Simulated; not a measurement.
The calculation's input:

```
crystal:
  periodic: [false, false, false]
  atoms:
    - symbol: C
      position_ang: [-1.623745, -2.217937, -1.946000]
    - symbol: C
      position_ang: [-0.960716, -1.373722, -2.790644]
    - symbol: C
      position_ang: [0.512546, -1.235979, -2.916856]
    - symbol: C
      position_ang: [0.762485, -1.315779, 0.539475]
    - symbol: C
      position_ang: [-0.467182, 2.234542, -0.205938]
    - symbol: Al
      position_ang: [0.370417, -0.370128, -1.134463]
    - symbol: O
      position_ang: [-0.074778, 1.298355, -1.168848]
    - symbol: H
      position_ang: [-1.101798, -3.020072, -1.397155]
    - symbol: H
      position_ang: [-2.715738, -2.159792, -1.829095]
    - symbol: H
      position_ang: [-1.563782, -0.604104, -3.308461]
    - symbol: H
      position_ang: [1.069791, -2.189087, -2.830126]
    - symbol: H
      position_ang: [0.846841, -0.635349, -3.778921]
    - symbol: H
      position_ang: [1.730221, -0.968711, 0.960394]
    - symbol: H
      position_ang: [-0.012445, -1.131407, 1.311882]
    - symbol: H
      position_ang: [0.840282, -2.412209, 0.392173]
    - symbol: H
      position_ang: [-1.538391, 2.517354, -0.334240]
    - symbol: H
      position_ang: [-0.346363, 1.871545, 0.843922]
    - symbol: H
      position_ang: [0.129708, 3.171051, -0.299796]
basis:
  gaussian: {orbitals: def2-SVPD}
hamiltonian: {xc: pbe0}
output: {forces: true, orbitals: {seedname: orbitals}}
```

Launched as:

```sh
dft run input.yaml --threads 2 --pin off --max-ram 5220MiB --events-out events.jsonl --progress --plain --runs-dir runs
```

Geometry: PBE-D3(BJ)/def2-SVP.

Theory: isolated molecule in a Gaussian basis; Kohn-Sham density functional theory, functional PBE0.

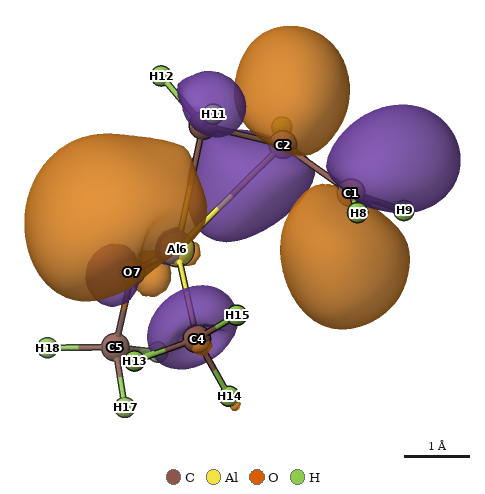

C5H11AlO. The LUMO at ±0.08 Å⁻³ᐟ² (orange and purple are the two phases), seen at an oblique angle.

**Where does this orbital lie, and at what energy?**

Its weight (Hirshfeld) is mainly on Al6 (about 25 %), C1 (about 25 %), C2 (about 20 %) and C3 (about 5 %). Its energy is −0.50 eV.

Timing: the run behind this (18 atoms in its input) needed 27 s of wall time on 2 threads of Intel Xeon at 2.5 GHz (Skylake/Cascade Lake). The host was shared, so the time is rough. The program was a development build.
